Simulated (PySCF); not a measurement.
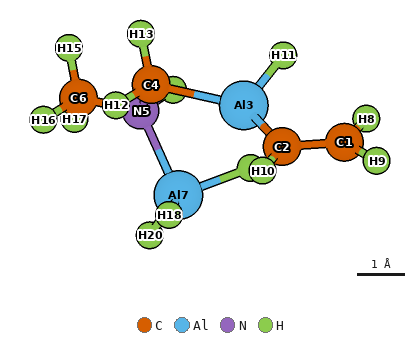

**Figure 1.** The structure as given in the input (ball-and-stick view, seen at a tilt; atoms are numbered from 1 in the order of the input). Sticks mark near contacts.

NMR shielding calculation of C4H13Al2N

The run: NMR shielding calculation of C4H13Al2N. Method and program: GIAO B97-2/pcSseg-1 NMR shielding, non-relativistic, IEF-PCM acetonitrile (PySCF 2.14.0).

The geometry comes from this level: GFN2-xTB. Figures and captions count atoms from 1; the log counts them from 0 in places.

The input
```
{"job": {"xc": "B97-2", "basis": "pcSseg-1", "solvent": "acetonitrile", "kind": "nmr", "pop": false}, "charge": 0, "multiplicity": 1}
C      3.760659    -0.729184    -0.263152
C      2.602756    -1.245291     0.155243
Al     1.235573     0.174026     0.267693
C     -0.659796     0.115646     1.077352
N     -1.509774     0.655579    -0.004976
C     -2.916253     0.809130     0.354653
Al    -0.793268    -0.448223    -1.507065
H      3.835994     0.330797    -0.484081
H      4.673556    -1.296212    -0.401604
H      2.578824    -2.313869     0.364515
H      1.721586     1.654088     0.391338
H     -1.063485    -0.870852     1.349029
H     -0.780477     0.746560     1.976730
H     -1.132660     1.583903    -0.223161
H     -3.044652     1.469761     1.217925
H     -3.325854    -0.170695     0.600008
H     -3.472196     1.210062    -0.493332
H     -0.326106    -1.844631    -0.958526
H      0.528268     0.542873    -1.697326
H     -1.917844    -0.362790    -2.579295
```

The first line tells a small driver script what to run in PySCF; the rest is the geometry in Å.

Machine: 1 CPU thread, shared host.

Command:
```bash
OMP_NUM_THREADS=1 python <driver script> task.json out
```

The program's output
```
coarse grid: 16720 points
cycle   1  E = -699.6560464428  dE =  2.944e-01  |g| = 4.122e-01  |ddm| = 3.841e+00
cycle   2  E = -699.6544279807  dE =  1.618e-03  |g| = 4.306e-01  |ddm| = 7.771e-01
cycle   3  E = -699.7047962388  dE = -5.037e-02  |g| = 5.194e-02  |ddm| = 4.216e-01
cycle   4  E = -699.7052539049  dE = -4.577e-04  |g| = 3.311e-02  |ddm| = 6.149e-02
cycle   5  E = -699.7055313665  dE = -2.775e-04  |g| = 5.527e-03  |ddm| = 2.628e-02
cycle   6  E = -699.7055391502  dE = -7.784e-06  |g| = 1.167e-03  |ddm| = 5.904e-03
final grid: 149440 points
cycle   7  E = -699.7316481495  dE = -5.994e-05  |g| = 6.322e-03  |ddm| = 2.735e-02
cycle   8  E = -699.7316488402  dE = -6.907e-07  |g| = 4.505e-03  |ddm| = 7.883e-03
cycle   9  E = -699.7316516698  dE = -2.830e-06  |g| = 1.470e-03  |ddm| = 3.883e-03
cycle  10  E = -699.7316521339  dE = -4.640e-07  |g| = 1.445e-04  |ddm| = 1.063e-03
cycle  11  E = -699.7316521370  dE = -3.157e-09  |g| = 9.746e-05  |ddm| = 2.364e-04
cycle  12  E = -699.7316521395  dE = -2.429e-09  |g| = 1.810e-05  |ddm| = 8.149e-05
cycle  13  E = -699.7316521395  dE = -8.390e-11  |g| = 5.325e-06  |ddm| = 2.143e-05
```

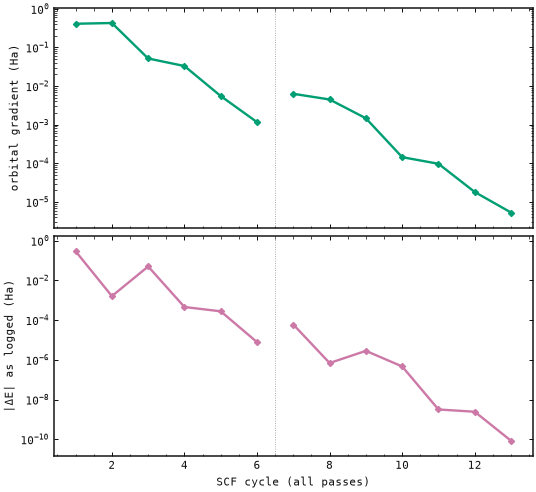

**Figure 2.** Convergence of the self-consistent field: orbital gradient and size of the energy change against the SCF cycle. The dotted line marks the change from a coarse to the final integration grid. The first 6 cycles use a coarse grid, the final grid takes over at cycle 7, and the field converges after 13 cycles in all.

```
converged SCF energy = -699.7316521395

GIAO shielding tensors (ppm)
atom      isotropic    diamagn.    paramagn.     s11        s22        s33       span
  0 C       37.986     253.953    -215.968    -92.803     47.146    159.614    252.417
  1 C       33.639     257.917    -224.278    -94.253     14.270    180.900    275.153
  2 Al     409.927     798.397    -388.470    380.201    402.590    446.989     66.788
  3 C      141.795     256.038    -114.243    120.166    132.558    172.661     52.495
  4 N      220.879     327.761    -106.882    200.387    215.611    246.640     46.254
  5 C      143.078     241.743     -98.666    117.717    125.952    185.564     67.847
  6 Al     440.231     797.431    -357.200    397.411    436.154    487.128     89.716
  7 H       25.187      31.397      -6.210     21.519     24.132     29.911      8.392
  8 H       24.846      26.973      -2.126     21.609     24.439     28.491      6.883
  9 H       24.625      31.008      -6.383     20.954     25.649     27.272      6.318
 10 H       27.676      33.046      -5.370     24.649     26.587     31.792      7.142
 11 H       29.447      34.765      -5.318     26.986     27.701     33.654      6.668
 12 H       29.292      33.489      -4.197     25.508     27.394     34.974      9.466
 13 H       29.172      35.456      -6.284     21.695     28.056     37.765     16.070
 14 H       29.031      27.408       1.623     25.176     26.677     35.240     10.064
 15 H       29.250      28.326       0.923     25.577     27.293     34.880      9.303
 16 H       28.712      27.142       1.569     23.898     26.305     35.932     12.033
 17 H       27.781      32.590      -4.809     25.080     27.309     30.954      5.874
 18 H       27.481      32.061      -4.580     25.509     26.976     29.957      4.448
 19 H       28.096      31.478      -3.382     24.369     26.484     33.434      9.065
```

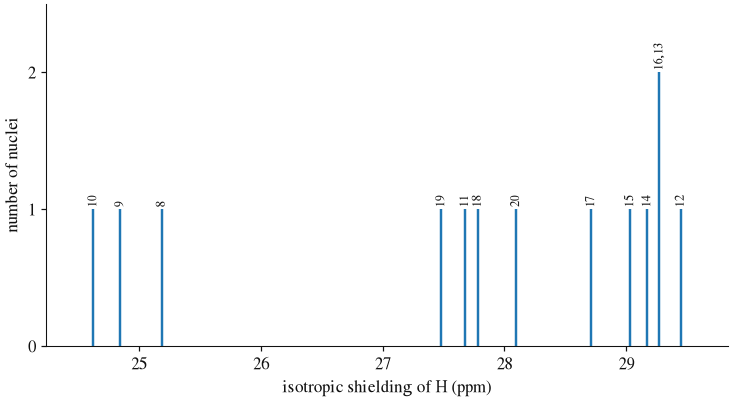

**Figure 3.** Isotropic shieldings of the hydrogen nuclei in this fixed geometry, labelled by atom number; shielding grows to the right, so chemical shift grows to the left. The least shielded is H10 (24.6 ppm), the most shielded H12 (29.4 ppm).

Summary

| quantity | value |
| --- | --- |
| outcome | converged |
| total energy | −699.731652 hartree |
| HOMO | −7.18 eV |
| LUMO | −0.56 eV |
| dipole moment | 4.85 D |
| isotropic shielding, C | 33.6 to 143.1 ppm |
| isotropic shielding, Al | 409.9 to 440.2 ppm |
| isotropic shielding, N | 220.9 ppm |
| isotropic shielding, H | 24.6 to 29.4 ppm |
| wall time | 41 s |
| peak memory | 1.1 GiB |

Hardware: one thread of Arm Neoverse V1. The machine was shared with other jobs.
